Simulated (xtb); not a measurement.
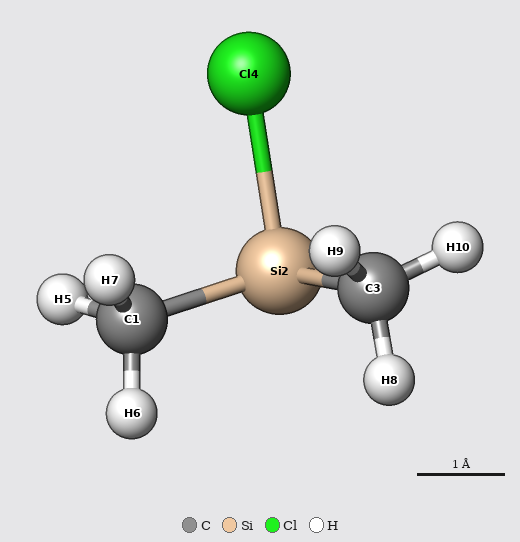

**Figure 1.** The structure (ball-and-stick view, seen at a tilt; atoms are numbered from 1 in the order of the input).

Single-point calculation, with input and output: C₂H₆ClSi (charge −1)

- system: C₂H₆ClSi, charge −1, SMILES C[Si-](C)Cl
- method: PTB, in an applied electric field (xtb 6.7.1 later snapshot)

The geometry comes from this level: GFN2-xTB.

**The program's output**
```
* xtb version 6.7.1
   ID    Z sym.   atoms
    1    6 C      1, 3
    2   14 Si     2
    3   17 Cl     4
    4    1 H      5-10

           -------------------------------------------------
          |                Calculation Setup                |
           -------------------------------------------------

          program call               : xtb --ptb --input input.inp --scc --efield 0.002,0.0,0.0 -- geom.xyz
          coordinate file            : geom.xyz
          omp threads                :                     1

   --------------------------------------
   --- external electric field / a.u. ---
   x =   0.0020 y =   0.0000 z =   0.0000
   --------------------------------------

           -------------------------------------------------
          |                      P T B                      |
           -------------------------------------------------

                              @@@ @

          ...................................................
          :                      SETUP                      :
          :.................................................:
          :  # atomic orbitals                  82          :
          :  # shells                           38          :
          :  # electrons                        26          :
          :  # open shells                       0          :
          :  max. iterations                     2          :
          :  Hamiltonian                       PTB          :
          :  PC potential                    false          :
          :  electronic temp.          300.0000000     K    :
          :  -> integral cutoff          0.2500000E+02      :
          :  verbosity level                     2          :
          ...................................................

          --- Calculation progress: ---
              1st iteration...
              2nd iteration...
          --- Two-step SCF done. ---

           -------------------------------------------------
          |                Property Printout                |
           -------------------------------------------------

    * Orbital Energies and Occupations

         #    Occupation            Energy/Eh            Energy/eV
      -------------------------------------------------------------
         1        2.0000           -0.8370769             -22.7780
         2        2.0000           -0.7219153             -19.6443
         3        2.0000           -0.6731327             -18.3169
         4        2.0000           -0.4889587             -13.3052
         5        2.0000           -0.3828127             -10.4169
         6        2.0000           -0.3740783             -10.1792
         7        2.0000           -0.3621813              -9.8555
         8        2.0000           -0.3546953              -9.6517
         9        2.0000           -0.2818769              -7.6703
        10        2.0000           -0.2778138              -7.5597
        11        2.0000           -0.2533481              -6.8940
        12        2.0000           -0.2412210              -6.5640
        13        2.0000           -0.1279840              -3.4826 (HOMO)
        14                          0.2901027               7.8941 (LUMO)
        15                          0.3152992               8.5797
        16                          0.3228171               8.7843
        17                          0.3803836              10.3508
        18                          0.3855129              10.4903
        19                          0.3896349              10.6025
        20                          0.4082777              11.1098
        21                          0.4088279              11.1248
        22                          0.4182318              11.3807
        23                          0.4552358              12.3876
        24                          0.4797776              13.0554
       ...                                ...                  ...
        82                        169.2863128            4606.5150
      -------------------------------------------------------------
                  HL-Gap            0.4180866 Eh           11.3767 eV
             Fermi-level            0.0000000 Eh            0.0000 eV

    * Atomic partial charges (q)     Shell populations (p)
    ------------------------------------------------------------------------------------
      #  sym   q                     1          2          3          4          5
    ------------------------------------------------------------------------------------
      1  C    -0.37217               0.57303    0.30115    2.20120    1.12481    0.17198
      2  Si    0.23360               0.86903    0.34630    1.75782    0.49448    0.29877
      3  C    -0.37265               0.57307    0.30106    2.20237    1.12444    0.17170
      4  Cl   -0.41495               1.35361    0.56217    4.04476    1.42666    0.02775
      5  H    -0.01595               0.68353    0.17596    0.15646
      6  H    -0.01260               0.67911    0.17604    0.15746
      7  H    -0.00871               0.67344    0.17957    0.15570
      8  H    -0.01262               0.67909    0.17597    0.15756
      9  H    -0.00881               0.67339    0.17947    0.15595
     10  H    -0.01513               0.68304    0.17567    0.15643
    ------------------------------------------------------------------------------------
      total:  -1.00000

Wiberg/Mayer (AO) data.
largest (>0.10) Wiberg bond orders for each atom

 ---------------------------------------------------------------------------
     #   Z sym  total        # sym  WBO       # sym  WBO       # sym  WBO
 ---------------------------------------------------------------------------
     1   6      4.006 --     5      1.038     6      1.029     7      0.999
                             2      0.904
     2  14      2.548 --     1      0.904     3      0.903     4      0.622
     3   6      4.005 --    10      1.037     8      1.029     9      1.000
                             2      0.903
     4  17      0.728 --     2      0.622
     5   1      1.083 --     1      1.038
     6   1      1.089 --     1      1.029
     7   1      1.075 --     1      0.999
     8   1      1.089 --     3      1.029
     9   1      1.075 --     3      1.000
    10   1      1.082 --     3      1.037
 ---------------------------------------------------------------------------

Topologies differ in total number of bonds
Writing topology from bond orders to xtbtopo.mol

 --------------------------------------
    Molecular dipole moment (a.u.)
    X        Y        Z
 --------------------------------------
    1.8325   1.3846   1.3567
 --------------------------------------
    Total dipole moment (a.u. / Debye):
    2.6676   6.7803

 --------------------------------------
    Molecular quadrupole tensor: (a.u.)
         X         Y         Z
    X   -1.6857
    Y   -5.4148    1.4940
    Z   -4.8434  -10.3317    0.1917

------------------------------------------------------------------------
------------------------------------------------------------------------
 total:
 *  cpu-time:     0 d,  0 h,  0 min,  0.020 sec
 * ratio c/w:     0.995 speedup
 SCF:
 *  cpu-time:     0 d,  0 h,  0 min,  0.018 sec
 * ratio c/w:     0.995 speedup
```

**Standard error**
```
normal termination of xtb
```

The run was set up as follows.

**Input (geom.xyz)**
```
10

C     -0.216920     1.322580    -0.667060
Si    -1.064150    -0.330910    -0.145690
C      0.268570    -1.006470     1.074620
Cl    -0.410490    -1.573230    -1.987270
H     -0.728910     1.767590    -1.521530
H     -0.281060     2.043460     0.154040
H      0.838270     1.218820    -0.936650
H      0.231840    -0.440230     2.010450
H      1.292300    -0.952350     0.693280
H      0.070540    -2.049240     1.325810
```

**File input.inp**
```
$chrg -1
$spin 0
$end
```

Launch command:
```bash
xtb --ptb --input input.inp --scc --efield 0.002,0.0,0.0 -- geom.xyz > xtb.out
```

**Summary**

- outcome: converged
- electrons treated: 26
- HOMO: −3.48 eV
- LUMO: 7.89 eV
- hardware: 1 thread of Arm Neoverse N1, 98 GiB of memory available, shared host
- peak memory: 0.072 GiB
